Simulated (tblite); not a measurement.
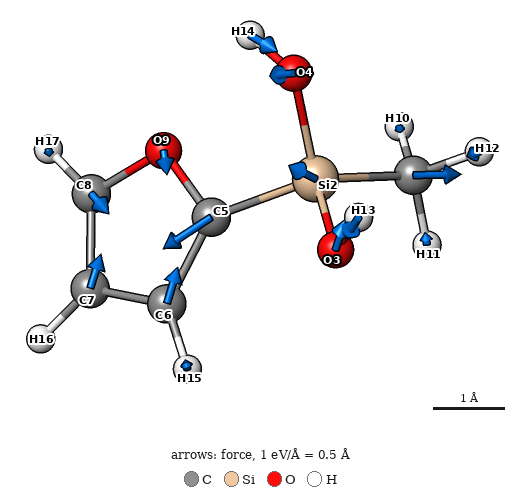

Starting geometry of C5H8O3Si with the computed forces as blue arrows. A ball-and-stick model, seen at a tilt.

The calculation used tblite 0.8.0, GFN2-xTB geometry optimisation, gas phase. 

Q: Is this structure relaxed? If not, where do the atoms go?

A: It isn't relaxed: the largest force vector, on a C atom, is 1.72 eV/Å. The final displacements have little in common with the starting forces (cosine between the two patterns 0.21). The energy falls by 4.60 kcal/mol in 65 geometry steps. The atom that moves furthest after the best rigid fit is an H atom (0.39 Å). Largest moves by element: H 0.39 Å, O 0.17 Å, C 0.10 Å, Si 0.08 Å. Among the contacts that change: C–Si 1.856 → 1.903 Å, C–C 1.398 → 1.367 Å, O–Si 1.668 → 1.637 Å, H–O 0.982 → 0.954 Å. Among the angles between lasting bonds that change: Si–O–H 113.4° → 119.8°, C–Si–C 103.9° → 110.0°, O–Si–C 112.1° → 106.6°. Among other motions, torsion angles change about O–Si by about 25°.

Cost: the GFN2-xTB geometry optimisation behind this (17 atoms in its input) took 0.28 s on one thread of AMD EPYC 9R45, with a peak memory of 0.18 GiB. The host was shared with other jobs.
